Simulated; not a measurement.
# SiSb2: a trial structure relaxed

Where does SiSb2 go from the start given, tetragonal zirconia type (P4_2/nmc, No. 137)?

Program: an electronic-structure code. Level of theory: DFT r2SCAN, scalar-relativistic, plane waves, PAW. These are calculated values, not measurements.

## (1) The starting structure

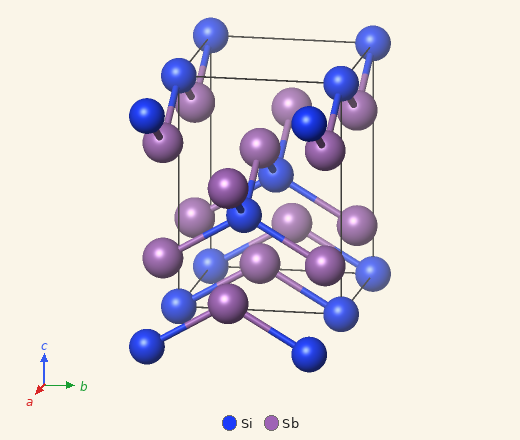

Start, viewed slightly off an axis; silicon blue, antimony purple. 2×1×1 cells are drawn. Atoms on the faces are drawn again on the opposite ones.

Coordinates:

```cif
data_structure
_symmetry_space_group_name_H-M 'P4_2/nmc:1'
_symmetry_Int_Tables_number 137
_cell_length_a 4.7147
_cell_length_b 4.7147
_cell_length_c 6.7874
_cell_angle_alpha 90.000
_cell_angle_beta 90.000
_cell_angle_gamma 90.000
_cell_volume 150.87
loop_
_atom_site_label
_atom_site_type_symbol
_atom_site_symmetry_multiplicity
_atom_site_Wyckoff_symbol
_atom_site_fract_x
_atom_site_fract_y
_atom_site_fract_z
_atom_site_occupancy
Si1 Si 2 a 0.00000 0.00000 0.00000 1
Sb1 Sb 4 d 0.00000 0.50000 0.20300 1
```

## (2) Probe: one point at the start

File input.yaml:

```yaml
crystal:
  lattice:
    - [4.7147002599, 0.0, 0.0]
    - [0.0, 4.7147002599, 0.0]
    - [0.0, 0.0, 6.7873538682]
  atoms:
    - { symbol: Si, position: [0.0, 0.0, 0.0] }
    - { symbol: Si, position: [0.5, 0.5, 0.5] }
    - { symbol: Sb, position: [0.0, 0.5, 0.203] }
    - { symbol: Sb, position: [0.0, 0.5, 0.703] }
    - { symbol: Sb, position: [0.5, 0.0, 0.297] }
    - { symbol: Sb, position: [0.5, 0.0, 0.797] }
basis:
  ecutwfc: 500
kpoints:
  mp_grid: { grid: [4, 4, 4] }
hamiltonian:
  xc: r2scan
scf:
  occupations: { method: gaussian, width: 0.1 }
  lower_state_search: "off"
output:
  forces: true
  stress: true
  eigenvalues: true
```

Command:

```
dft run input.yaml --threads 1 --pin off --max-ram 2560MiB --backend cpu --events-out ev --progress --plain --runs-dir out
```

What it wrote, cut to the lines that bear on the results:

```text
Warning: RAYON_NUM_THREADS=1 ignored (pool sized by the plan → 1); use --threads N
[...]
Pseudopotentials: kind: paw
Pseudopotential: Si, paw, valence charge 4, recommended cutoff 500 eV (meta_gga), Si.paw
Pseudopotential: Sb, paw, valence charge 15, recommended cutoff 500 eV (meta_gga), Sb.paw
Functional definition: r2SCAN
[...]
Crystal: 6 atoms, lattice volume = 150.872 Å³
Basis set: ecut = 500 eV, 3841 PW (Γ), exchange–correlation on 144×144×200 points (64 copies of the dense FFT grid, shifted against one another)
Bands: 41, of which v1, the nominal top of the filled ones, is band 34 counted from 1 (33 counted from 0)
Symmetry: 16 space group operations
[...]
SCF converged after 7 iterations
Free energy (F): -27271.108034 eV
[...]
E sigma→0 (E₀):  -27271.097844 eV
Entropy (-TS):   -0.020381 eV (-3.397 meV/atom)
Fermi energy:    10.003289 eV
[...]
--- Forces (eV/Å), atoms counted from 1 ---
  atom   1  Si    -0.00000000     0.00000000     0.00000000
  atom   2  Si     0.00000000     0.00000000    -0.00000000
  atom   3  Sb     0.00000000     0.00000000    -0.04879268
  atom   4  Sb     0.00000000     0.00000000    -0.04879268
  atom   5  Sb     0.00000000     0.00000000     0.04879268
  atom   6  Sb     0.00000000     0.00000000     0.04879268
[...]
--- Stress (GPa, compression-positive) ---
        2.919685       0.000000       0.000000
        0.000000       2.919685       0.000000
        0.000000       0.000000       1.855966
  P = ⅓ Tr σ = 2.5651 GPa (25.651 kbar)
--- Band table (eV; the first three rows and the last of 18) ---
[...]
```

Wall time 8.8 s (1 thread of Intel Xeon 6975P-C (Granite Rapids), shared host); peak memory 0.76 GiB.

From the probe: pressure 2.6 GPa, largest force 0.05 eV/Å, gap on this mesh none (metal). By this gap the next run takes a mesh of 8×8×6.

## (3) Relaxing cell and atoms

input.yaml: that of step 2 with these lines changed.

```diff
@@ -15,3 +15,3 @@
 kpoints:
-  mp_grid: { grid: [4, 4, 4] }
+  mp_grid: { grid: [8, 8, 6] }
 hamiltonian:
@@ -20,3 +20,2 @@
   occupations: { method: gaussian, width: 0.1 }
-  lower_state_search: "off"
 output:
@@ -25 +24,6 @@
   eigenvalues: true
+relax:
+  adjacent_minimum: "off"
+  f_tol: 0.01
+  max_steps: 80
+  cell: { stress_tol: 0.05 }
```

Command:

```
dft run input.yaml --threads 1 --pin off --max-ram 2560MiB --backend cpu --events-out ev --progress --plain --runs-dir out
```

What it wrote:

```text
Warning: RAYON_NUM_THREADS=1 ignored (pool sized by the plan → 1); use --threads N
Engine: dft, x86_64-unknown-linux-gnu
Pseudopotentials: kind: paw
Pseudopotential: Si, paw, valence charge 4, recommended cutoff 500 eV (meta_gga), Si.paw
Pseudopotential: Sb, paw, valence charge 15, recommended cutoff 500 eV (meta_gga), Sb.paw
Functional definition: r2SCAN
  parameter k0 = 0.174
  parameter k1 = 0.065
  parameter a1 = 4.9479
  exchange = r2scan_x(k0 = k0, k1 = k1, a1 = a1)
  correlation = r2scan_c
Crystal: 6 atoms, lattice volume = 150.872 Å³
Basis set: ecut = 500 eV, 3841 PW (Γ), exchange–correlation on 144×144×200 points (64 copies of the dense FFT grid, shifted against one another)
Bands: 41, of which v1, the nominal top of the filled ones, is band 34 counted from 1 (33 counted from 0)
Symmetry: 16 space group operations
Space group: P42/nmc (ITA 137), of the structure as read, at distance tolerance 5.3e-5 Å
k-points: 60 of 384
Non-local potential: Si, projectors of the file, l = 0: 2, l = 1: 2, l = 2: 2
Non-local potential: Sb, projectors of the file, l = 0: 2, l = 1: 2, l = 2: 2, l = 3: 2
PAW form: soft (Blöchl's): semilocal exchange-correlation on the pseudo side does not see the compensation charge
PAW frozen core: Si, regenerated for the run's functional (the file was generated under x = pbe(κ = 0.804, μ = 0.2195149727645171), c = pbe(β = 0.06672455060314922))
PAW frozen core: Sb, regenerated for the run's functional (the file was generated under x = pbe(κ = 0.804, μ = 0.2195149727645171), c = pbe(β = 0.06672455060314922))
PAW one-centre angular grid: Si, 302 points (default); XC on 160 Gauss nodes
PAW one-centre angular grid: Sb, 590 points (default); XC on 160 Gauss nodes
Initial density: superposition of atomic densities (neutral atoms: chi_scale 0, normalization atom), corrected by the library's trained network
Initial wavefunctions: pseudopotential atomic-orbital guess
Functional: x = r2scan, c = r2scan; τ floored in thin density (d = 2e-4 eV/Å³)
SCF iter   1: F=—  HF=-27271.112408 eV  |F-HF|=—  |Δ(HF+E_count)|=         —  Δρ=5.63e-3  dr2=4.64e-2  dr2_τ=5.48e-3  ethr=1.77e-3  ⟨swp⟩=8.4  Hψ=10889  notcnv=0  defer=2
preconditioner: auto → Kerker (q_TF=auto, 2.389 Å⁻¹)  [metal: Δε(μ)=0.048 eV  Ē_g=7.804 eV  σ=0.100 eV  W_gap=0.25  n_scr=36 (ndim 8)  ℏωp=16.0 eV  f_vac=0.009  D(μ)=3.59/eV (n_scr^D=20)]
SCF iter   2: F=—  HF=-27271.141311 eV  |F-HF|=—  |Δ(HF+E_count)|=   2.89e-2  Δρ=2.86e-3  dr2=1.26e-2  dr2_τ=8.90e-5  ethr=6.83e-5  ⟨swp⟩=2.0  Hψ=4086  notcnv=0  defer=99
SCF iter   3: F=—  HF=-27271.139668 eV  |F-HF|=—  |Δ(HF+E_count)|=   1.64e-3  Δρ=8.00e-4  dr2=8.39e-4  dr2_τ=2.98e-5  ethr=1.85e-5  ⟨swp⟩=2.0  Hψ=2963  notcnv=0  defer=99
SCF iter   4: F=—  HF=-27271.139526 eV  |F-HF|=—  |Δ(HF+E_count)|=   1.42e-4  Δρ=1.31e-4  dr2=2.07e-5  dr2_τ=2.31e-7  ethr=1.23e-6  ⟨swp⟩=2.0  Hψ=3180  notcnv=0  defer=99
SCF iter   5: F=—  HF=-27271.139552 eV  |F-HF|=—  |Δ(HF+E_count)|=   2.62e-5  Δρ=4.83e-5  dr2=4.11e-6  dr2_τ=6.23e-8  ethr=3.05e-8  ⟨swp⟩=2.0  Hψ=4417  notcnv=0  defer=99
SCF iter   6: F=—  HF=-27271.139552 eV  |F-HF|=—  |Δ(HF+E_count)|=   3.99e-8  Δρ=9.90e-6  dr2=2.02e-7  dr2_τ=2.33e-9  ethr=6.05e-9  ⟨swp⟩=2.0  Hψ=4394  notcnv=0  defer=99
SCF iter   7: F=-27271.139552 eV  HF=-27271.139552 eV  |F-HF|=4.14e-9  |Δ(HF+E_count)|=   7.22e-8  Δρ=3.22e-6  dr2=2.89e-8  dr2_τ=2.23e-10  ethr=1.47e-10  ⟨swp⟩=10.1  Hψ=10048  notcnv=0
SCF 1 converged in 7 iterations: F = -27271.139552 eV  dr2 = 2.89e-8
relax step   1: F+E_penalty+E_count = -27271.13955192 eV  Δ(F+E_penalty+E_count) = +0.000e0 eV  max|allowed force component| = 4.823e-2 eV/Å  Δτ_max = 0.0000 Å  P = +2.209 GPa  Ω = 150.872 Å³  (7 SCF iters, dr2 threshold 1.00e-7 eV, accepted)
[... from here on, the SCF cycles and remarks between the steps are left out ...]
relax step   2: F+E_penalty+E_count = -27271.15945347 eV  Δ(F+E_penalty+E_count) = -1.990e-2 eV  max|allowed force component| = 2.994e-2 eV/Å  Δτ_max = 0.0156 Å  P = -1.430 GPa  Ω = 160.784 Å³  energy of the carried Pulay correction = -4.978e-4 eV  (6 SCF iters, dr2 threshold 6.00e-7 eV, accepted)
relax step   3: F+E_penalty+E_count = -27271.18882276 eV  Δ(F+E_penalty+E_count) = -2.937e-2 eV  max|allowed force component| = 3.754e-2 eV/Å  Δτ_max = 0.0172 Å  P = -0.181 GPa  Ω = 157.098 Å³  energy of the carried Pulay correction = -3.164e-4 eV  (5 SCF iters, dr2 threshold 6.00e-7 eV, accepted)
relax step   4: F+E_penalty+E_count = -27271.30994156 eV  Δ(F+E_penalty+E_count) = -1.211e-1 eV  max|allowed force component| = 2.559e-2 eV/Å  Δτ_max = 0.0593 Å  P = +2.009 GPa  Ω = 151.703 Å³  energy of the carried Pulay correction = -4.296e-5 eV  (9 SCF iters, dr2 threshold 6.00e-7 eV, accepted)
relax step   5: F+E_penalty+E_count = -27271.45447680 eV  Δ(F+E_penalty+E_count) = -1.445e-1 eV  max|allowed force component| = 1.547e-1 eV/Å  Δτ_max = 0.0159 Å  P = +2.281 GPa  Ω = 152.091 Å³  energy of the carried Pulay correction = -6.298e-5 eV  (7 SCF iters, dr2 threshold 6.00e-7 eV, accepted)
relax step   6: F+E_penalty+E_count = -27271.60811871 eV  Δ(F+E_penalty+E_count) = -1.536e-1 eV  max|allowed force component| = 1.707e-1 eV/Å  Δτ_max = 0.0374 Å  P = +0.256 GPa  Ω = 158.214 Å³  energy of the carried Pulay correction = -3.718e-4 eV  (6 SCF iters, dr2 threshold 6.00e-7 eV, accepted)
relax step   7: F+E_penalty+E_count = -27271.75154468 eV  Δ(F+E_penalty+E_count) = -1.434e-1 eV  max|allowed force component| = 1.642e-1 eV/Å  Δτ_max = 0.0555 Å  P = +0.621 GPa  Ω = 158.952 Å³  energy of the carried Pulay correction = -4.082e-4 eV  (6 SCF iters, dr2 threshold 6.00e-7 eV, accepted)
relax step   8: F+E_penalty+E_count = -27271.83917131 eV  Δ(F+E_penalty+E_count) = -8.763e-2 eV  max|allowed force component| = 1.799e-4 eV/Å  Δτ_max = 0.0915 Å  P = -0.209 GPa  Ω = 162.582 Å³  energy of the carried Pulay correction = -5.847e-4 eV  (7 SCF iters, dr2 threshold 6.00e-7 eV, accepted)
relax step   9: F+E_penalty+E_count = -27271.93091479 eV  Δ(F+E_penalty+E_count) = -9.174e-2 eV  max|allowed force component| = 1.167e-1 eV/Å  Δτ_max = 0.0416 Å  P = +0.162 GPa  Ω = 161.865 Å³  energy of the carried Pulay correction = -5.502e-4 eV  (8 SCF iters, dr2 threshold 6.00e-7 eV, accepted)
relax step  10: F+E_penalty+E_count = -27272.03640021 eV  Δ(F+E_penalty+E_count) = -1.055e-1 eV  max|allowed force component| = 5.061e-2 eV/Å  Δτ_max = 0.0698 Å  P = +0.087 GPa  Ω = 162.131 Å³  energy of the carried Pulay correction = -5.630e-4 eV  (8 SCF iters, dr2 threshold 6.00e-7 eV, accepted)
relax step  11: F+E_penalty+E_count = -27272.09546754 eV  Δ(F+E_penalty+E_count) = -5.907e-2 eV  max|allowed force component| = 3.934e-2 eV/Å  Δτ_max = 0.0110 Å  P = -0.588 GPa  Ω = 160.503 Å³  energy of the carried Pulay correction = -4.841e-4 eV  (7 SCF iters, dr2 threshold 6.00e-7 eV, accepted)
relax step  12: F+E_penalty+E_count = -27271.80561433 eV  Δ(F+E_penalty+E_count) = +2.899e-1 eV  max|allowed force component| = 1.089e0 eV/Å  Δτ_max = 0.1012 Å  P = +1.065 GPa  Ω = 161.416 Å³  energy of the carried Pulay correction = -5.285e-4 eV  (9 SCF iters, dr2 threshold 6.00e-7 eV, rejected (line search))
relax step  13: F+E_penalty+E_count = -27272.09729140 eV  Δ(F+E_penalty+E_count) = -1.824e-3 eV  max|allowed force component| = 9.403e-4 eV/Å  Δτ_max = 0.0009 Å  P = +0.329 GPa  Ω = 159.171 Å³  energy of the carried Pulay correction = -4.189e-4 eV  (11 SCF iters, accepted)
relax step  14: F+E_penalty+E_count = -27272.09846715 eV  Δ(F+E_penalty+E_count) = -1.176e-3 eV  max|allowed force component| = 2.008e-3 eV/Å  Δτ_max = 0.0017 Å  P = -0.004 GPa  Ω = 159.649 Å³  energy of the carried Pulay correction = -4.424e-4 eV  (5 SCF iters, dr2 threshold 6.00e-7 eV, accepted)
relax step  15: F+E_penalty+E_count = -27272.33276459 eV  Δ(F+E_penalty+E_count) = -2.343e-1 eV  max|allowed force component| = 4.993e-3 eV/Å  Δτ_max = 0.0000 Å  P = +1.866 GPa  Ω = 159.649 Å³  stress off target by 5.34e0 GPa  SCF on the basis re-selected at this cell (its energy is not comparable with the rows above)  (9 SCF iters)
relax step  16: F+E_penalty+E_count = -27272.45181759 eV  Δ(F+E_penalty+E_count) = -1.191e-1 eV  max|allowed force component| = 3.378e-2 eV/Å  Δτ_max = 0.0112 Å  P = +1.061 GPa  Ω = 161.396 Å³  energy of the carried Pulay correction = -1.225e-4 eV  (7 SCF iters, dr2 threshold 6.00e-7 eV, accepted)
relax step  17: F+E_penalty+E_count = -27272.55221247 eV  Δ(F+E_penalty+E_count) = -1.004e-1 eV  max|allowed force component| = 6.370e-2 eV/Å  Δτ_max = 0.0186 Å  P = +0.719 GPa  Ω = 162.497 Å³  energy of the carried Pulay correction = -2.133e-4 eV  (7 SCF iters, dr2 threshold 6.00e-7 eV, accepted)
relax step  18: F+E_penalty+E_count = -27272.60614275 eV  Δ(F+E_penalty+E_count) = -5.393e-2 eV  max|allowed force component| = 1.199e-4 eV/Å  Δτ_max = 0.0297 Å  P = +0.411 GPa  Ω = 164.667 Å³  energy of the carried Pulay correction = -3.812e-4 eV  (8 SCF iters, dr2 threshold 6.00e-7 eV, accepted)
relax step  19: F+E_penalty+E_count = -27272.61578811 eV  Δ(F+E_penalty+E_count) = -9.645e-3 eV  max|allowed force component| = 5.297e-2 eV/Å  Δτ_max = 0.0117 Å  P = +0.081 GPa  Ω = 165.875 Å³  energy of the carried Pulay correction = -4.809e-4 eV  (7 SCF iters, dr2 threshold 6.00e-7 eV, accepted)
relax step  20: F+E_penalty+E_count = -27272.61725951 eV  Δ(F+E_penalty+E_count) = -1.471e-3 eV  max|allowed force component| = 8.515e-3 eV/Å  Δτ_max = 0.0086 Å  P = -0.066 GPa  Ω = 166.936 Å³  energy of the carried Pulay correction = -5.624e-4 eV  (7 SCF iters, dr2 threshold 1.75e-7 eV, accepted)
relax step  21: F+E_penalty+E_count = -27272.61747633 eV  Δ(F+E_penalty+E_count) = -2.168e-4 eV  max|allowed force component| = 3.339e-4 eV/Å  Δτ_max = 0.0025 Å  P = +0.026 GPa  Ω = 166.820 Å³  energy of the carried Pulay correction = -5.551e-4 eV  (7 SCF iters, dr2 threshold 1.89e-8 eV, accepted)
relax step  22: F+E_penalty+E_count = -27272.61756558 eV  Δ(F+E_penalty+E_count) = -8.924e-5 eV  max|allowed force component| = 3.445e-4 eV/Å  Δτ_max = 0.0026 Å  P = +0.022 GPa  Ω = 166.993 Å³  energy of the carried Pulay correction = -5.699e-4 eV  (7 SCF iters, dr2 threshold 7.99e-9 eV, accepted)
relax step  23: F+E_penalty+E_count = -27272.61765198 eV  Δ(F+E_penalty+E_count) = -8.641e-5 eV  max|allowed force component| = 1.129e-3 eV/Å  Δτ_max = 0.0040 Å  P = +0.006 GPa  Ω = 167.309 Å³  energy of the carried Pulay correction = -5.966e-4 eV  (10 SCF iters, accepted)
relax step  24: F+E_penalty+E_count = -27272.61682129 eV  Δ(F+E_penalty+E_count) = +8.307e-4 eV  max|allowed force component| = 8.776e-3 eV/Å  Δτ_max = 0.0270 Å  P = +0.076 GPa  Ω = 169.120 Å³  energy of the carried Pulay correction = -7.568e-4 eV  (11 SCF iters, rejected (line search))
relax step  25: F+E_penalty+E_count = -27272.61780130 eV  Δ(F+E_penalty+E_count) = -1.493e-4 eV  max|allowed force component| = 5.431e-4 eV/Å  Δτ_max = 0.0130 Å  P = -0.019 GPa  Ω = 168.278 Å³  energy of the carried Pulay correction = -6.805e-4 eV  (10 SCF iters, accepted)
relax step  26: F+E_penalty+E_count = -27272.61780369 eV  Δ(F+E_penalty+E_count) = -2.384e-6 eV  max|allowed force component| = 3.376e-3 eV/Å  Δτ_max = 0.0071 Å  P = -0.003 GPa  Ω = 167.735 Å³  energy of the carried Pulay correction = -6.334e-4 eV  (10 SCF iters, accepted)
relax step  27: F+E_penalty+E_count = -27272.61960107 eV  Δ(F+E_penalty+E_count) = -1.797e-3 eV  max|allowed force component| = 3.402e-3 eV/Å  Δτ_max = 0.0000 Å  P = -0.001 GPa  Ω = 167.735 Å³  stress off target by 2.11e-2 GPa  SCF on the basis re-selected at this cell (its energy is not comparable with the rows above)  (6 SCF iters)
basis re-selected at this cell: Δ(F+E_penalty+E_count) = -1.797e-3 eV, ΔP = +0.002 GPa vs the last step (what re-selecting the basis moved, of the pressure what is left beyond the Pulay correction that the steps carried, after the strain that the cell walked since its last selection, with what the two solves' SCF thresholds leave and, on support functions, any second-order correction that the steps lacked; it is no measure of the basis error at this ecutwfc). The dense FFT grid was sized anew with the basis: this SCF ran on 30×30×80 points, the steps before it on 30×30×72, so part of this shift can come from that change (see relax.cell in the input reference). This SCF's stress stands 2.11e-2 GPa from its target on what of the cell is left free (relax.cell.stress_tol is 5.00e-2 GPa) and its largest allowed force component is 3.40e-3 eV/Å (relax.f_tol is 1.00e-2 eV/Å): within both
SCF converged after 6 iterations
Free energy (F): -27272.619601 eV
Harris-Foulkes:  -27272.619601 eV  (|F-HF|=7.28e-12)
Internal energy: -27272.606468 eV  (E = F + TS)
E sigma→0 (E₀):  -27272.613035 eV
Entropy (-TS):   -0.013133 eV (-2.189 meV/atom)
Fermi energy:    8.179720 eV
--- Per-component energies (eV) ---
  E_band       = -777.496001
  E_kinetic    = 901.870848
  E_local      = -6954.994158  (includes V_loc(G=0)·N_el)
  E_nonlocal   = 1502.205933
  E_hartree    = 3140.450979
  E_xc         = -609.577079
  E_vxc        = -506.840676  (∫ρ·V_xc dr)
  E_paw        = -19446.626658  (= ΣΔE_a)
  E_vpaw       = -2032.265566  (= ΣTr[D̂ρ^β])
  E_aug_tail   = 0.000007  (compensation charges beyond the density's cutoff)
  E_vtau       = 31.625531  (kinetic-family band-sum trace: ∫τ·v_τ [+ j·A + Jᵃ·Aᵃ] dr)
  E_ewald      = -5807.807623
  E_core_change = 1.871282  (= ΣΔE_core)
  E_smearing   = -0.013133  (= −TS)
  E_closure    = 0.000000  (closes the sum)
  Σ components = -27272.619601   (vs F -27272.619601, Δ=0.00e0)
--- Forces (eV/Å), atoms counted from 1 ---
  atom   1  Si     0.00000000     0.00000000     0.00000000
  atom   2  Si    -0.00000000     0.00000000    -0.00000000
  atom   3  Sb     0.00000000     0.00000000    -0.00340194
  atom   4  Sb    -0.00000000     0.00000000    -0.00340194
  atom   5  Sb     0.00000000     0.00000000     0.00340194
  atom   6  Sb     0.00000000     0.00000000     0.00340194
  max |Σ_I F_I| component: 5.20e-18 eV/Å
--- Stress (GPa, compression-positive) ---
       -0.011801       0.000000      -0.000000
        0.000000      -0.011801       0.000000
       -0.000000       0.000000       0.021083
  P = ⅓ Tr σ = -0.0008 GPa (-0.008 kbar)
--- Band table (eV; the first three rows and the last of 60) ---
  k-point 0: bands = ["-21.5502", "-21.5486", "-21.5325", "-21.5325", "-21.5304", "-21.5287", "-21.5275", "-21.5266", "-21.5117", "-21.5117", "-21.5000", "-21.4998", "-21.4988", "-21.4988", "-21.4975", "-21.4966", "-21.4789", "-21.4787", "-21.4776", "-21.4776", "-4.4319", "-3.4150", "-3.0669", "-0.7185", "1.5892", "5.0348", "5.7866", "5.7866", "5.9792", "6.7136", "6.7136", "7.7118", "7.7118", "8.4798", "10.0321", "10.3291", "10.3291", "10.3307", "10.3697", "10.9082", "11.9567"]
[... 3 lines left out ...]
--- Relaxed structure (25 steps of the walk, 23 accepted, 2 SCFs on fresh bases) ---
  F+E_penalty+E_count = -27272.61960107 eV   max|allowed force component| = 3.402e-3 eV/Å   (the final SCF, on the basis selected at the relaxed cell)
  cell:  # Å, volume = 167.7354 Å³
    - [3.9270504817585206, -2.654428602697585e-33, 0.0]
    - [-3.3366913760817033e-33, 3.9270504817585206, 0.0]
    - [0.0, 0.0, 10.876564899452163]
  atoms:
    - { symbol: Si, position: [1.4057961232549203e-34, 3.383137396389028e-36, -9.264836816418417e-19] }
    - { symbol: Si, position: [0.5, 0.5, 0.5000000000000001] }
    - { symbol: Sb, position: [6.606124801674654e-35, 0.5, 0.15506010102956125] }
    - { symbol: Sb, position: [-1.922797194690328e-34, 0.5, 0.6550601010295609] }
    - { symbol: Sb, position: [0.5, 1.539189347552025e-35, 0.344939898970439] }
    - { symbol: Sb, position: [0.5, 2.999238669661275e-35, 0.8449398989704393] }
```

It took 13 min on 1 thread of Intel Xeon 6975P-C (Granite Rapids), shared host; peak memory 0.99 GiB.

The steps of the relaxation:

| step | E - E(step 1) (eV/cell) | largest force component (eV/Å) | pressure (GPa) | volume (Å³) |
| --- | --- | --- | --- | --- |
| 1 | 0.0000 | 0.0482 | 2.21 | 150.87 |
| 2 | -0.0199 | 0.0299 | -1.43 | 160.78 |
| 3 | -0.0493 | 0.0375 | -0.18 | 157.10 |
| 4 | -0.1704 | 0.0256 | 2.01 | 151.70 |
| 5 | -0.3149 | 0.1547 | 2.28 | 152.09 |
| 6 | -0.4686 | 0.1707 | 0.26 | 158.21 |
| 7 | -0.6120 | 0.1642 | 0.62 | 158.95 |
| 8 | -0.6996 | 0.0002 | -0.21 | 162.58 |
| 9 | -0.7914 | 0.1167 | 0.16 | 161.87 |
| 10 | -0.8968 | 0.0506 | 0.09 | 162.13 |
| 11 | -0.9559 | 0.0393 | -0.59 | 160.50 |
| 12 | -0.6661 | 1.0895 | 1.06 | 161.42 |
| 13 | -0.9577 | 0.0009 | 0.33 | 159.17 |
| 14 | -0.9589 | 0.0020 | 0.00 | 159.65 |
| 15 | -1.1932 | 0.0050 | 1.87 | 159.65 |
| 16 | -1.3123 | 0.0338 | 1.06 | 161.40 |
| 17 | -1.4127 | 0.0637 | 0.72 | 162.50 |
| 18 | -1.4666 | 0.0001 | 0.41 | 164.67 |
| 19 | -1.4762 | 0.0530 | 0.08 | 165.87 |
| 20 | -1.4777 | 0.0085 | -0.07 | 166.94 |
| 21 | -1.4779 | 0.0003 | 0.03 | 166.82 |
| 22 | -1.4780 | 0.0003 | 0.02 | 166.99 |
| 23 | -1.4781 | 0.0011 | 0.01 | 167.31 |
| 24 | -1.4773 | 0.0088 | 0.08 | 169.12 |
| 25 | -1.4782 | 0.0005 | -0.02 | 168.28 |
| 26 | -1.4783 | 0.0034 | 0.00 | 167.74 |
| 27 | -1.4800 | 0.0034 | 0.00 | 167.74 |

Step 1 is the start. Steps 15, 27 each repeat the geometry before them on a plane-wave basis chosen anew, so the energy can jump there without any move. Steps 12, 24 were tried and not accepted.

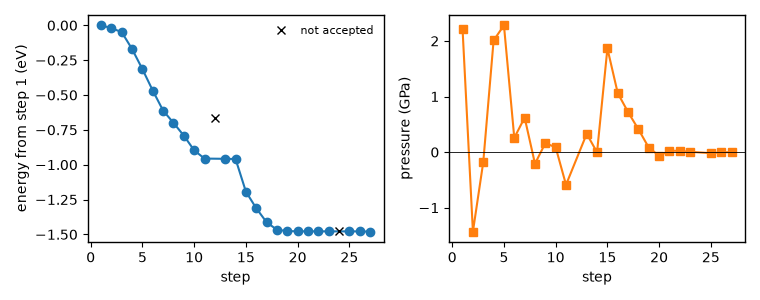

Energy and pressure along the relaxation.

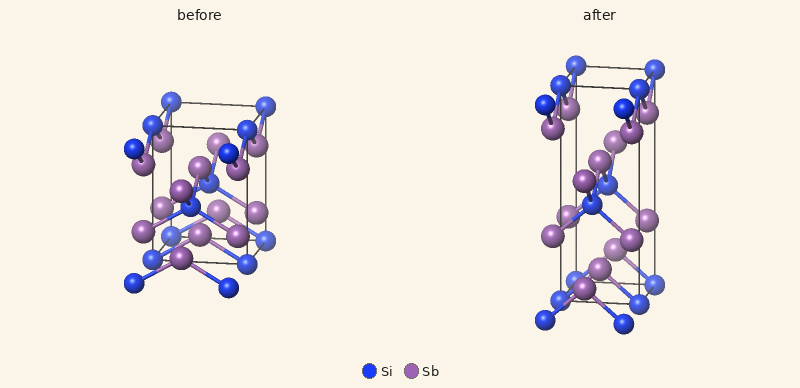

The structure before (left) and after (right) the relaxation, drawn at the same scale.

|  | before | after | change |
| --- | --- | --- | --- |
| a (Å) | 4.715 | 3.927 | -16.7 % |
| b (Å) | 4.715 | 3.927 | -16.7 % |
| c (Å) | 6.787 | 10.877 | +60.2 % |
| volume (Å³/atom) | 25.15 | 27.96 | +11.2 % |
| shortest distance (Å) | 2.730 | 2.588 | -5.2 % |
| space group (0.01 Å) | P4_2/nmc | P4_2/nmc | same |

The run keeps the 16 symmetry operations of the start, so it could not have lowered the symmetry.

(Continued in part 2 of 2.)
